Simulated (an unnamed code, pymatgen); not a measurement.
# What does Rb2Na look like in a diffractometer?

Space group C2/m (no. 12), a = 6.6858 Å, b = 6.7012 Å, c = 10.1566 Å, β = 108.98°.

```csv
site,atom,x,y,z
4i,Rb,0.6455,0,0.2920
2a,Na,0,0,0
```

The structure is made up (other elements in a known structure type) and was relaxed with DFT (PBE) in that symmetry; it need not be stable.

Q: Which lines appear with Co Kα1 X-rays, λ = 1.78896 Å between 10° and 50°, and how strong are they (the 25 strongest lines; no thermal factor)?

```csv
2θ (°),d (Å),I,hkl
10.688,9.6044,4.7,001
21.470,4.8022,40.0,002
22.432,4.5986,30.4,110
22.463,4.5924,29.6,1 1 -1
27.147,3.8113,100.0,111
27.224,3.8007,99.7,1 1 -2
30.967,3.3506,41.1,020
31.041,3.3429,40.9,2 0 -1
32.449,3.2015,20.3,003
32.848,3.1636,0.8,021
32.961,3.1531,0.4,2 0 -2
34.849,2.9871,3.4,112
34.952,2.9786,3.2,1 1 -3
37.979,2.7489,9.6,201
37.994,2.7478,19.0,022
38.132,2.7383,9.3,2 0 -3
43.744,2.4011,4.9,004
44.211,2.3770,17.1,113
44.329,2.3710,17.0,1 1 -4
44.417,2.3665,30.5,2 2 -1
45.420,2.3169,7.9,202
45.466,2.3147,15.9,023
45.618,2.3074,8.0,2 0 -4
49.782,2.1252,8.8,221
49.905,2.1203,8.6,2 2 -3
```

The strongest lines are 111 at 27.15°, 1 1 -2 at 27.22° and 020 at 30.97°. Calculated with pymatgen: kinematic powder X-ray diffraction, neutral independent atoms without anomalous dispersion, Lorentz-polarisation factor of an unpolarised beam without monochromator.

Intensity goes as |F|² × multiplicity × Lorentz-polarisation factor, with F = Σ f exp(−B s²) × Σ exp 2πi(hx + ky + lz) over the elements, s = sin θ/λ (f in electrons):

| hkl | s (Å⁻¹) | Rb: f·T × phase sum | Na: f·T × phase sum | abs F | m | LP | I |
| --- | --- | --- | --- | --- | --- | --- | --- |
| 111 | 0.131 | 32.57 × (3.70) | 9.30 × (2.00) | 139.0 | 4 | 33.5 | 100.0 |
| 021 | 0.158 | 31.32 × (-1.04) | 8.92 × (2.00) | 14.8 | 4 | 22.2 | 0.8 |
| 001 | 0.052 | 35.87 × (-1.04) | 10.54 × (2.00) | 16.3 | 2 | 227.6 | 4.7 |

For 111, |F| is 93 % of what all atoms in phase would give; for 021 it is 10 %.

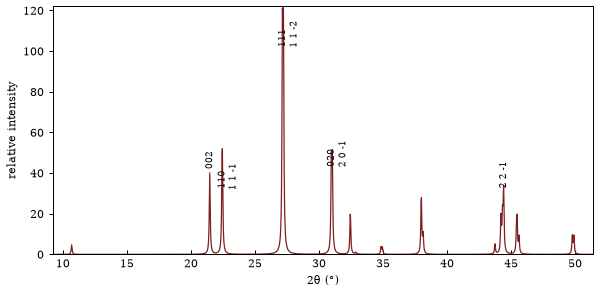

The lines, drawn with a common width; the strongest carry their indices.

Predict the lines for neutrons of λ = 1.225 Å, 2° to 35° (lines of intensity 2 or more), with isotropic B of 0.67 Å² (Rb) and 0.9 Å² (Na).

| 2θ (°) | d (Å) | I | hkl |
| --- | --- | --- | --- |
| 14.656 | 4.8022 | 21.2 | 002 |
| 15.308 | 4.5986 | 13.2 | 110 |
| 15.329 | 4.5924 | 12.9 | 1 1 -1 |
| 18.496 | 3.8113 | 100.0 | 111 |
| 18.548 | 3.8007 | 99.8 | 1 1 -2 |
| 21.066 | 3.3506 | 43.6 | 020 |
| 21.115 | 3.3429 | 43.4 | 2 0 -1 |
| 22.060 | 3.2015 | 23.6 | 003 |
| 23.665 | 2.9871 | 6.4 | 112 |
| 23.734 | 2.9786 | 6.2 | 1 1 -3 |
| 25.749 | 2.7489 | 7.0 | 201 |
| 25.759 | 2.7478 | 13.8 | 022 |
| 25.850 | 2.7383 | 6.8 | 2 0 -3 |
| 29.558 | 2.4011 | 7.8 | 004 |
| 29.865 | 2.3770 | 15.0 | 113 |
| 29.943 | 2.3710 | 14.9 | 1 1 -4 |
| 30.000 | 2.3665 | 42.9 | 2 2 -1 |
| 30.658 | 2.3169 | 12.1 | 202 |
| 30.688 | 2.3147 | 24.3 | 023 |
| 30.787 | 2.3074 | 12.2 | 2 0 -4 |
| 33.502 | 2.1252 | 8.3 | 221 |
| 33.581 | 2.1203 | 8.1 | 2 2 -3 |
| 33.814 | 2.1061 | 2.8 | 130 |
| 33.824 | 2.1055 | 2.7 | 1 3 -1 |
| 33.867 | 2.1029 | 2.8 | 3 1 -1 |
| 33.897 | 2.1011 | 2.6 | 3 1 -2 |

The strongest lines are 111 at 18.50°, 1 1 -2 at 18.55° and 020 at 21.07°. Calculated with pymatgen: kinematic powder neutron diffraction, constant wavelength, bound coherent scattering lengths of natural elements, Lorentz factor 1/(sin² θ cos θ), nuclear scattering alone.

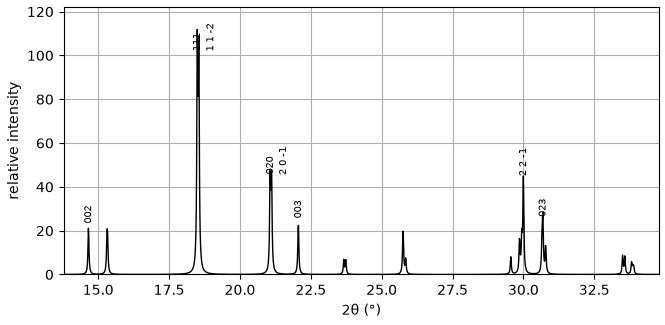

The lines, drawn with a common width; the strongest carry their indices.

Scattering powers: Rb Z = 37, b = 7.09 fm and Na Z = 11, b = 3.63 fm.

Measured cost of the runs behind these results (Rb2Na), all on 4 threads of Arm Neoverse V2, shared host:

| program | run | level | atoms | k-mesh | cutoff | wall time |
| --- | --- | --- | --- | --- | --- | --- |
| pymatgen | X-ray powder pattern | – | – | – | – | 1.1 s |
| pymatgen | neutron powder pattern | – | – | – | – | 1.1 s |
| unnamed code | cell relaxation | PBE | 3 | 7×7×3 | 420 eV | 41 s |

[Logs are printed without paths, hosts, clocks, repeated set-up lines and the standing remarks that a program may print on its own settings, such as how far it seeks lower states.]

[A formula made up here can match a known compound.]
